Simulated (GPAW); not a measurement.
# Near-edge structure at the Cl K edge of KCaCl3 (Cm)

Wanted: the Cl K-edge spectrum of KCaCl3 (Cm), site by site, with its photon-energy scale.

Method: X-ray absorption from dipole matrix elements to empty bands, plane-wave PAW LDA, in GPAW 26.7.0.

**1. Starting point**

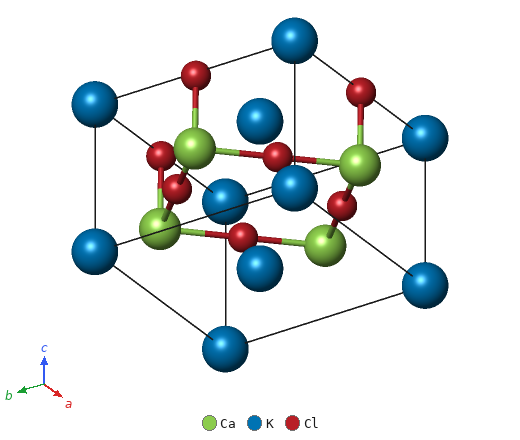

Start, viewed from a free direction; calcium green, potassium blue, chlorine red. This picture shows the conventional cell, with its axes. Some periodic images of atoms are drawn too.

Structure file:

```cif
data_structure
_symmetry_space_group_name_H-M 'Cm'
_symmetry_Int_Tables_number 8
_cell_length_a 7.6457
_cell_length_b 7.6486
_cell_length_c 5.4065
_cell_angle_alpha 90.000
_cell_angle_beta 90.006
_cell_angle_gamma 90.000
_cell_volume 316.17
loop_
_atom_site_label
_atom_site_type_symbol
_atom_site_symmetry_multiplicity
_atom_site_Wyckoff_symbol
_atom_site_fract_x
_atom_site_fract_y
_atom_site_fract_z
_atom_site_occupancy
Ca1 Ca 2 a 0.49789 0.00000 0.48521 1
K1 K 2 a 0.99805 0.00000 0.99999 1
Cl1 Cl 4 b 0.74747 0.74805 0.48278 1
Cl2 Cl 2 a 0.50729 0.00000 0.98514 1
```

**2. The field without a hole**

The ground state comes first: it tells whether the system has a gap, which decides how the excited electron is treated.

The input, scf.py:

```python
import numpy as np
from ase import Atoms
from ase.parallel import parprint, paropen
from gpaw import GPAW, PW, FermiDirac, Mixer, MixerDif, setup_paths
from gpaw.test import gen
setup_paths.insert(0, '.')
gen('Cl', name='nch1s', xcname='LDA', corehole=(1, 0, 0), write_xml=True)
from gpaw.mpi import world
world.barrier()

atoms = Atoms('CaKCl3',
    cell=[[3.822865, -3.824314, 0],
     [3.822865, 3.824314, 0],
     [-0.000528, 0, 5.406517]],
    scaled_positions=[[0.497894, 0.497894, 0.485213],
     [0.998047, 0.998047, 0.999985],
     [0.999421, 0.495523, 0.482776],
     [0.507289, 0.507289, 0.985141],
     [0.495523, 0.999421, 0.482776]],
    pbc=True)
atoms.calc = calc = GPAW(legacy_gpaw=True, mode=PW(430), xc='LDA', setups={2: 'nch1s'},
    kpts={'size': (4, 4, 4), 'gamma': True}, occupations=FermiDirac(0.05),
    charge=0, mixer=Mixer(0.1, 5, 50), maxiter=150,
    convergence={'density': 0.0001}, txt='scf.txt')
energy = atoms.get_potential_energy() + calc.get_reference_energy()
ef = calc.get_fermi_level()
out = dict(energy=energy, fermi=ef, forces=atoms.get_forces().tolist())
parprint(f'all-electron energy {energy:.4f} eV, Fermi level {ef:.4f} eV')
ev = np.array([[calc.get_eigenvalues(k, s) for k in range(len(calc.get_ibz_k_points()))] for s in range(calc.get_number_of_spins())])
out['homo'], out['lumo'], out['counts'] = ev[ev < ef].max(), ev[ev > ef].min(), sorted(set((ev < ef).sum((0, 2)).tolist()))
out['filled'] = (ev[:, 0] < ef).sum(1).tolist()
import json
with paropen('out.json', 'w') as f:
    json.dump(out, f)
```

Started as:

```bash
$ OMP_NUM_THREADS=1 mpirun -n 4 gpaw python scf.py
```

Numbers of over 12 decimals in the logs are rounded to 6 here.

What it wrote:

```text
Input parameters:
  convergence: {density: 0.0001}
  kpts: {gamma: True,
         size: (4, 4, 4)}
  maxiter: 150
  mixer: {backend: pulay,
          beta: 0.1,
          method: separate,
          nmaxold: 5,
          weight: 50}
  mode: {ecut: 430.0,
         name: pw}
  occupations: {fixmagmom: False,
                name: fermi-dirac,
                width: 0.05}
  setups: {2: nch1s}

Initialize ...

[... PAW data sets ...]

Reference energy: -72364.471743  # eV

Spin-paired calculation

[... convergence settings ...]
Symmetries present (total): 1
  [... symmetry matrices ...]

64 k-points: 4 x 4 x 4 Monkhorst-Pack grid + [1/8,1/8,1/8]
36 k-points in the irreducible part of the Brillouin zone
       k-points in crystal coordinates                weights
   0:     0.00000000    0.00000000    0.00000000          1/64
   1:     0.00000000    0.00000000    0.25000000          2/64
   2:     0.00000000    0.00000000    0.50000000          1/64
   3:     0.00000000    0.25000000   -0.25000000          2/64
   4:     0.00000000    0.25000000    0.00000000          2/64
   5:     0.00000000    0.25000000    0.25000000          2/64
   6:     0.00000000    0.25000000    0.50000000          2/64
   7:     0.00000000    0.50000000    0.00000000          1/64
   8:     0.00000000    0.50000000    0.25000000          2/64
   9:     0.00000000    0.50000000    0.50000000          1/64
          ...
  35:     0.50000000    0.50000000    0.50000000          1/64

Wave functions: Plane wave expansion
  Cutoff energy: 430.000 eV
  Number of coefficients (min, max): 3184, 3218
  Pulay-stress correction: 0.000000 eV/Ang^3 (de/decut=0.000000)
  Using FFTW library
  Wavefunction extrapolation:
    Improved wavefunction reuse through dual PAW basis

Occupation numbers: Fermi-Dirac:
  width: 0.0500  # eV

Eigensolver
   Davidson(niter=2)

Densities:
  Coarse grid: 27*27*27 grid
  Fine grid: 54*54*54 grid
  Total Charge: 0.000000

Density mixing:
  Method: separate
  Backend: pulay
  Linear mixing parameter: 0.1
  old densities: 5
  Width of damping distribution: 1.1
  Damping of long wavelength oscillations: 50

[... Hamiltonian set-up ...]
Number of atoms: 5
Number of atomic orbitals: 22
Number of bands in calculation: 22
Number of valence electrons: 40
Bands to converge: occupied

... initialized

Initializing position-dependent things.

Density initialized from atomic densities
Creating initial wave functions:
  22 bands from LCAO basis set

         Cl       K

              Cl
        Ca
            Cl

Atomic positions and initial magnetic moments

Positions:
   0 Ca     3.806507   -0.000000    2.623312    ( 0.0000,  0.0000,  0.0000)
   1 K      7.630270    0.000000    5.406436    ( 0.0000,  0.0000,  0.0000)
   2 Cl     5.714714   -1.927064    2.610137    ( 0.0000,  0.0000,  0.0000)
   3 Cl     3.878075   -0.000000    5.326182    ( 0.0000,  0.0000,  0.0000)
   4 Cl     5.714714    1.927064    2.610137    ( 0.0000,  0.0000,  0.0000)

Unit cell:
           periodic     x           y           z      points  spacing
  1. axis:    yes    3.822865   -3.824314    0.000000    27     0.2003
  2. axis:    yes    3.822865    3.824314    0.000000    27     0.2003
  3. axis:    yes   -0.000528    0.000000    5.406517    27     0.2002

  Lengths:   5.407372   5.407372   5.406517
  Angles:   90.003956  90.003956  90.021713

Effective grid spacing dv^(1/3) = 0.2003

iter:   1   -21.574658
iter:   2   -21.528692   -1.21  -1.26
iter:   3   -21.347392   -1.65  -1.36
iter:   4   -21.308241   -1.81  -1.54
iter:   5   -21.280825   -2.74  -1.79
iter:   6   -21.281754   -3.53  -2.56
iter:   7   -21.280413c  -3.46  -2.58
iter:   8   -21.279673c  -4.28  -2.80
iter:   9   -21.279722c  -5.12  -3.31
iter:  10   -21.279641c  -4.86  -3.20
iter:  11   -21.279624c  -6.03  -3.63
iter:  12   -21.279627c  -6.50  -4.22c
iter:  13   -21.279625c  -6.29  -4.00
iter:  14   -21.279624c  -7.21  -4.28c
iter:  15   -21.279624c  -8.55c -4.87c

Converged after 15 iterations.

Dipole moment: (0.801550, -0.000000, 4.762520) |e|*Ang

Energy contributions relative to reference atoms: (reference = -72364.471743)

Kinetic:         +9.248470
Potential:       -9.052516
External:        +0.000000
XC:             -20.234290
Entropy (-ST):   -0.000000
Local:           -1.241288
SIC:             +0.000000
--------------------------
Free energy:    -21.279624
Extrapolated:   -21.279624

Showing only first 2 kpts
 Kpt  Band  Eigenvalues  Occupancy
  0    18     -0.59542    2.00000
  0    19     -0.59444    2.00000
  0    20      4.04268    0.00000
  0    21      6.90349    0.00000

  1    18     -0.65882    2.00000
  1    19     -0.65838    2.00000
  1    20      4.66794    0.00000
  1    21      6.12333    0.00000

Fermi level: 1.44513

Gap: 4.338 eV
Transition (v -> c):
  (s=0, k=35, n=19, [0.50, 0.50, 0.50]) -> (s=0, k=0, n=20, [0.00, 0.00, 0.00])
Direct/indirect transitions are different
Direct gap: 4.637 eV
Transition at: (s=0, k=0, n=19, [0.00, 0.00, 0.00])

Forces in eV/Ang:
  0 Ca    0.05076    0.00000    0.00934
  1 K    -0.01697   -0.00000    0.03758
  2 Cl   -0.01186    0.01320   -0.02263
  3 Cl   -0.00936    0.00000   -0.00142
  4 Cl   -0.01186   -0.01320   -0.02263
Scalar-relativistic atomic LDA calculation for Cl (Chlorine, Z=17)
Core hole in 1s state (1s occupation: 2.0)
450 radial gridpoints.
|------------------------------------------------|
|------------------------------------------------|
[... the atom generator's iteration count ...]

Energy contributions:
-------------------------
Kinetic:     +461.711596
XC:           -26.712365
Potential:   -895.068763
-------------------------
Total:       -460.069532

state      eigenvalue         ekin         rmax
-----------------------------------------------
1s^2.0 :  -100.742161   137.761138        0.060
2s^2.0 :    -9.249220    21.499282        0.363
2p^6.0 :    -7.042117    20.643037        0.301
3s^2.0 :    -0.760282     3.449200        1.278
3p^5.0 :    -0.319739     2.486826        1.424
-----------------------------------------------
(units: Bohr and Hartree)

Generating PAW setup
Kinetic energy of the core from tauc = 443.785911
Cutoffs:
rc(s)=1.500
rc(p)=1.500
rc(d)=1.500
rc(vbar)=1.350
rc(comp)=1.500
rc(nct)=1.500

Kinetic energy of the core states: 442.379064
Charge: 0.0
Core electrons: 10.0
Valence electrons: 7.0
Pseudo-core charge: 0.174518
Shape function alpha=4.444
Pseudo-electron charge 7.502891
state    eigenvalue         norm
--------------------------------
3s(2) :    -0.760282     1.143215
*s    :     0.239718
3p(5) :    -0.319739     1.008389
*p    :     0.680261
*d    :     0.000000
--------------------------------

Diagonalizing with gridspacing h=0.050

state   all-electron     PAW
-------------------------------
3s:      -0.760282    -0.760987
3p:      -0.319739    -0.320416
*d:                    0.046341
*f:                    0.076040
-------------------------------
all-electron energy -72385.7514 eV, Fermi level 1.4451 eV
```

Wall time 13 s (4 MPI ranks of Arm Neoverse V2, shared host); peak memory 0.21 GiB.

The mesh shows a gap of 4.34 eV, so the hole is first treated in a charged cell, without the excited electron.

**3. Spectrum without a core hole, Cl atom 3**

Without a hole the spectrum is the empty density of states of the right symmetry on the absorber, weighted by matrix elements. It needs only the small cell and serves as the baseline. The data set with a hole of occupation 0 only carries the core orbital.

The absorber has 1 Ca at 2.70 Å and 1 Ca at 2.71 Å (linear, site symmetry 1).

The input, xas.py:

```python
import numpy as np
from ase import Atoms
from ase.parallel import parprint, paropen
from gpaw import GPAW, PW, FermiDirac, Mixer, MixerDif, setup_paths
from gpaw.test import gen
setup_paths.insert(0, '.')
gen('Cl', name='nch1s', xcname='LDA', corehole=(1, 0, 0), write_xml=True)
from gpaw.mpi import world
world.barrier()

atoms = Atoms('CaKCl3',
    cell=[[3.822865, -3.824314, 0],
     [3.822865, 3.824314, 0],
     [-0.000528, 0, 5.406517]],
    scaled_positions=[[0.497894, 0.497894, 0.485213],
     [0.998047, 0.998047, 0.999985],
     [0.999421, 0.495523, 0.482776],
     [0.507289, 0.507289, 0.985141],
     [0.495523, 0.999421, 0.482776]],
    pbc=True)
atoms.calc = calc = GPAW(legacy_gpaw=True, mode=PW(430), xc='LDA', setups={2: 'nch1s'},
    kpts={'size': (4, 4, 4), 'gamma': True}, occupations=FermiDirac(0.02),
    charge=0, mixer=Mixer(0.1, 5, 50), maxiter=150,
    convergence={'density': 0.0001}, txt='scf.txt')
energy = atoms.get_potential_energy() + calc.get_reference_energy()
ef = calc.get_fermi_level()
out = dict(energy=energy, fermi=ef, forces=atoms.get_forces().tolist())
parprint(f'all-electron energy {energy:.4f} eV, Fermi level {ef:.4f} eV')
ev = np.array([[calc.get_eigenvalues(k, s) for k in range(len(calc.get_ibz_k_points()))] for s in range(calc.get_number_of_spins())])
out['homo'], out['lumo'], out['counts'] = ev[ev < ef].max(), ev[ev > ef].min(), sorted(set((ev < ef).sum((0, 2)).tolist()))
out['filled'] = (ev[:, 0] < ef).sum(1).tolist()

from ase.units import Ha
from gpaw.xas import dipole_matrix_elements
nb = int(calc.get_number_of_electrons() / 2) + 97
top, nb = nb, nb + 8 + nb // 12
nscf = calc.fixed_density(kpts={'size': (3, 3, 3), 'gamma': True}, nbands=nb,
    convergence={'bands': top, 'eigenstates': 1e-5}, maxiter=60, txt='nscf.txt')
cell = atoms.cell.array
ops = [cell.T @ U.T @ np.linalg.inv(cell.T) for U in nscf.wfs.kd.symmetry.op_scc]
filled = [20]  # bands filled in the ground state, by spin
E = np.arange(-25, 34, 0.1)
fwhm = np.interp(E, [4, 25], [0.9, 3.5])
Y, X, zero, highest = 0, 0, 1e9, 1e9
for spin in range(nscf.get_number_of_spins()):
    wfs = nscf.wfs
    A = dipole_matrix_elements(wfs.setups[2])
    eps = np.zeros((wfs.kd.nibzkpts, nb))
    d = np.zeros((3, A.shape[1], wfs.kd.nibzkpts, nb), complex)
    for kpt in wfs.kpt_u:
        if kpt.s == spin and 2 in kpt.P_ani:
            eps[kpt.k] = kpt.eps_n * Ha
            d[:, :, kpt.k] = (kpt.weight * wfs.nspins / 2) ** 0.5 * np.inner(A, kpt.P_ani[2])
    world.sum(eps)
    world.sum(d)
    T = np.einsum('amkn,bmkn->abkn', d, d.conj()).real
    T = sum(np.einsum('ai,ijkn,bj->abkn', R, T, R) for R in ops) / len(ops)
    empty = np.ones_like(eps, bool) & (np.arange(nb) >= filled[spin])
    zero, highest = min(zero, eps[empty].min()), min(highest, eps[:, top - 1].min())
    lines = [(eps, T, empty)] if spin == 0 else lines + [(eps, T, empty)]
for eps, T, empty in lines:
    f = np.einsum('aakn->akn', T).reshape(3, -1)
    x = eps.ravel() - zero
    w = np.interp(x, E, fwhm) / 2.35482
    g = np.exp(-0.5 * ((E[:, None] - x) / w) ** 2) / (w * (2 * np.pi) ** 0.5)
    Y = Y + (f * empty.ravel()) @ g.T
    X = X + (f * ~empty.ravel()) @ g.T
out.update(E=E.round(2).tolist(), xas=Y.tolist(), xes=X.tolist(), zero=zero, valid=highest - zero, nk=len(eps), nb=nb)
for i in range(0, len(E), 10):
    parprint(f'{E[i]:7.2f}', *(f'{v:10.3e}' for v in Y[:, i]))
import json
with paropen('out.json', 'w') as f:
    json.dump(out, f)
```

Started as:

```bash
$ OMP_NUM_THREADS=1 mpirun -n 4 gpaw python xas.py
```

What it wrote:

```text
Input parameters:
  convergence: {density: 0.0001}
  kpts: {gamma: True,
         size: (4, 4, 4)}
  maxiter: 150
  mixer: {backend: pulay,
          beta: 0.1,
          method: separate,
          nmaxold: 5,
          weight: 50}
  mode: {ecut: 430.0,
         name: pw}
  occupations: {fixmagmom: False,
                name: fermi-dirac,
                width: 0.02}
  setups: {2: nch1s}

Initialize ...

[...]
*p    :     0.680261
*d    :     0.000000
--------------------------------

Diagonalizing with gridspacing h=0.050

state   all-electron     PAW
-------------------------------
3s:      -0.760282    -0.760987
3p:      -0.319739    -0.320416
*d:                    0.046341
*f:                    0.076040
-------------------------------
all-electron energy -72385.7514 eV, Fermi level 1.4451 eV
[...]
32.00  2.123e-06  2.122e-06  2.202e-06
  33.00  1.893e-06  1.896e-06  2.081e-06
[key lines of the parts left out:]
Converged after 15 iterations.
Dipole moment: (0.801550, -0.000000, 4.762520) |e|*Ang
Free energy:    -21.279624
Fermi level: 1.44513
```

Run time: 41 s. Hardware: 4 MPI ranks; peak memory 0.28 GiB.

The Cl K spectrum, Cl atom 3, no core hole (energy from the lowest empty level; intensity scaled to a mean of 1 over the first 20 eV; polarised curves are means over the symmetry-equivalent atoms):

| E (eV) | isotropic | ε ∥ x | ε ∥ z |
| --- | --- | --- | --- |
| -2.0 | 0.00 | 0.00 | 0.00 |
| -0.5 | 0.00 | 0.00 | 0.00 |
| 1.0 | 0.22 | 0.18 | 0.31 |
| 2.5 | 0.96 | 0.74 | 1.40 |
| 4.0 | 1.64 | 1.85 | 1.22 |
| 5.5 | 1.41 | 1.48 | 1.27 |
| 7.0 | 1.14 | 1.58 | 0.26 |
| 8.5 | 0.69 | 0.78 | 0.50 |
| 10.0 | 0.95 | 0.90 | 1.05 |
| 11.5 | 0.78 | 0.70 | 0.93 |
| 13.0 | 0.54 | 0.51 | 0.62 |
| 14.5 | 1.28 | 1.18 | 1.49 |
| 16.0 | 1.45 | 1.41 | 1.51 |
| 17.5 | 1.02 | 1.01 | 1.03 |
| 19.0 | 0.79 | 0.76 | 0.86 |
| 20.5 | 0.91 | 0.91 | 0.90 |
| 22.0 | 0.90 | 0.93 | 0.84 |
| 23.5 | 0.82 | 0.83 | 0.79 |
| 25.0 | 0.89 | 0.91 | 0.85 |
| 26.5 | 1.22 | 1.29 | 1.09 |
| 28.0 | 1.42 | 1.50 | 1.27 |
| 29.5 | 1.23 | 1.29 | 1.13 |
| 31.0 | 1.07 | 1.09 | 1.03 |

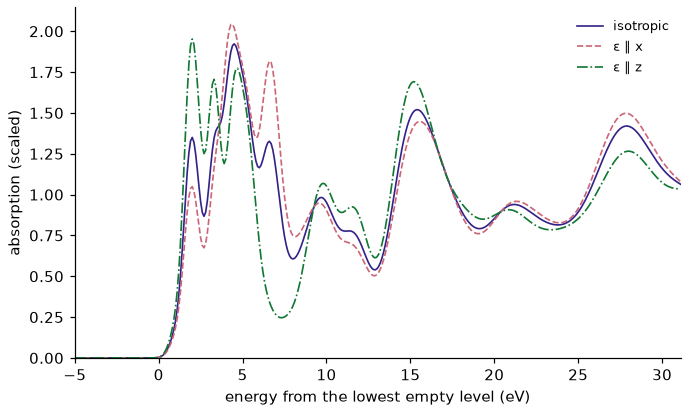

The Cl K edge, Cl atom 3, no core hole: main maxima at 2.0, 4.5 and 15.4 eV.

Main maxima below 24 eV (height): 2.0 eV (1.35), 4.5 eV (1.92), 6.6 eV (1.33), 9.7 eV (0.98), 15.4 eV (1.52) and 21.2 eV (0.94). A K edge sees empty p states on the absorber.

The same matrix elements for filled bands give the Cl K emission of Cl atom 3 (ground-state approximation; energy from the lowest empty level, largest value 1):

| E (eV) | emission |
| --- | --- |
| -24.0 | 0.00 |
| -22.5 | 0.00 |
| -21.0 | 0.00 |
| -19.5 | 0.00 |
| -18.0 | 0.00 |
| -16.5 | 0.00 |
| -15.0 | 0.00 |
| -13.5 | 0.00 |
| -12.0 | 0.00 |
| -10.5 | 0.00 |
| -9.0 | 0.00 |
| -7.5 | 0.01 |
| -6.0 | 0.75 |
| -4.5 | 0.70 |
| -3.0 | 0.00 |
| -1.5 | 0.00 |
| 0.0 | 0.00 |
| 1.5 | 0.00 |
| 3.0 | 0.00 |

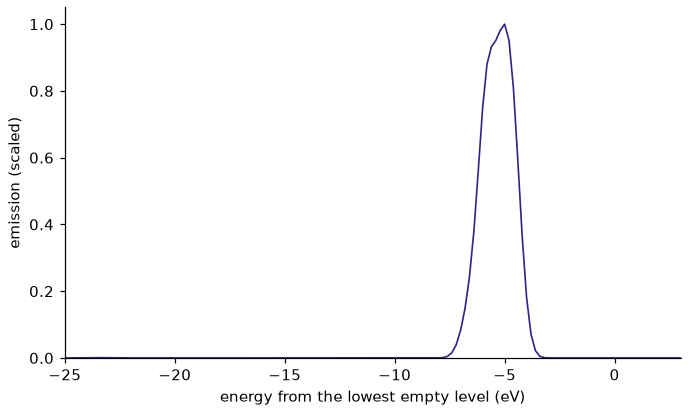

X-ray emission from the filled bands.

Emission maxima: -5.0 eV (1.00).

[end of part 1 of 4]

[Banner, clock and machine lines of the logs are left out without a mark of their own.]

[Logs are printed without paths, hosts, clocks, repeated set-up lines and the standing remarks that a program may print on its own settings, such as how far it seeks lower states.]

[Hosts, paths, dates, database ids (printed as entryN), source tags and the programs' standing remarks are cut or masked in the printed files.]

[Lists of maxima count a maximum above −3 eV only where it reaches 4 % of the highest in the window and stands out from its surroundings by 2 % of it (1.5 % where it reaches 55 %); shoulders and weaker maxima are passed over, and of the rest the first, up to two pre-edge ones and the few strongest are named.]
